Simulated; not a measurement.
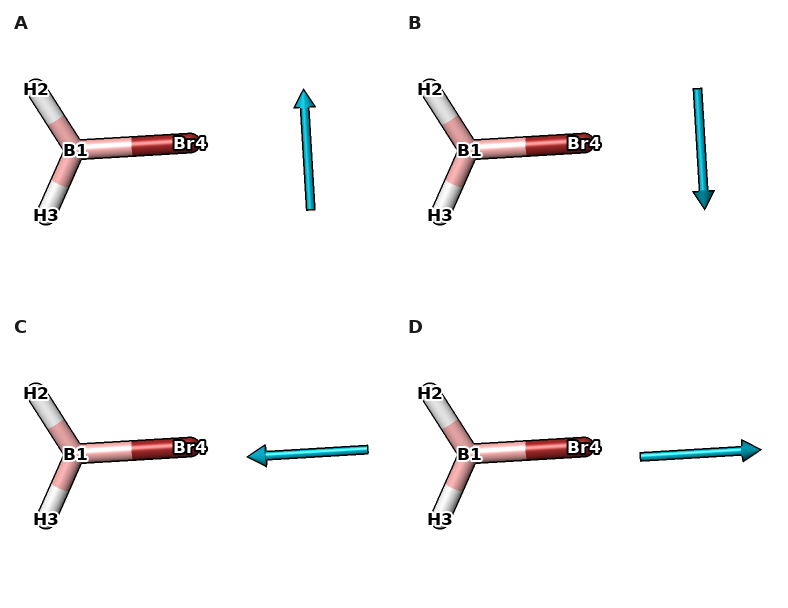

The same molecule four times, each with an arrow. Computed geometry: PBE0-D4/def2-TZVP optimisation. Method: RKS PBE0-D4/def2-TZVP.

> Which arrow points along the dipole moment, from the negative to the positive end?

C. The dipole moment is 0.54 D; it points from the side of Br4 to the side of H2, H3 (the outermost atoms at the two ends).

Run time: the PBE0-D4/def2-TZVP vibrational analysis behind this (4 atoms in its input) took 13 s of wall time on 2 threads of Arm Neoverse V1. The host was shared, so the time is rough. The program was a development build.
